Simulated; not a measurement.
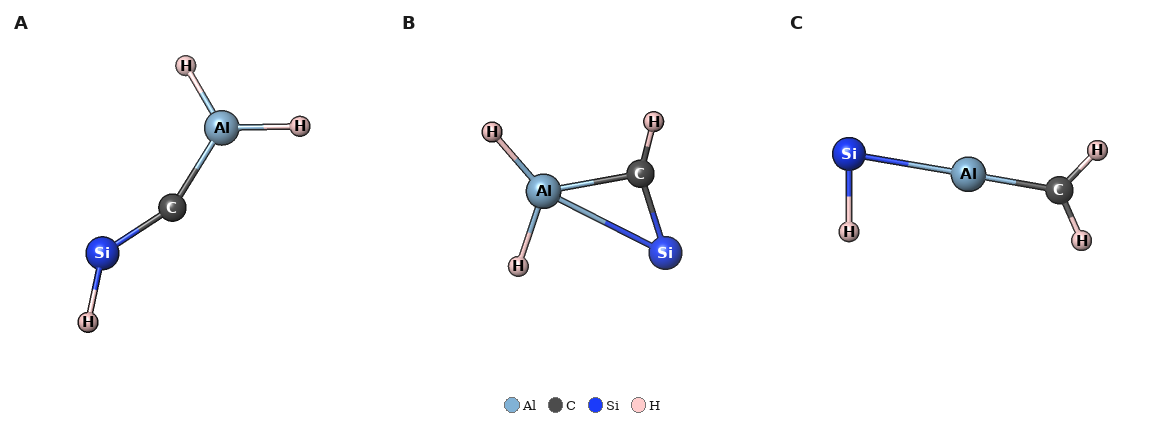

3 stationary structures of one formula. Geometries: PBE0-D4/def2-TZVP. Electronic energies: RHF-CCSD(T) (frozen core)/def2-TZVPP, without zero-point energy. No frequency run is at hand to confirm each as a minimum.

Question: Which structure is the most stable?

Answer: B is lowest (Cs); C lies 1.610 eV above it, A lies 1.721 eV above it (Cs).

Timing: 3 timed runs behind this (CCSD(T)/def2-TZVPP; inputs of 6 atoms) took 8 to 12 s of wall time each, on 2 threads of Intel Xeon Platinum 8488C. The hosts were shared with other jobs. The program was a development build.
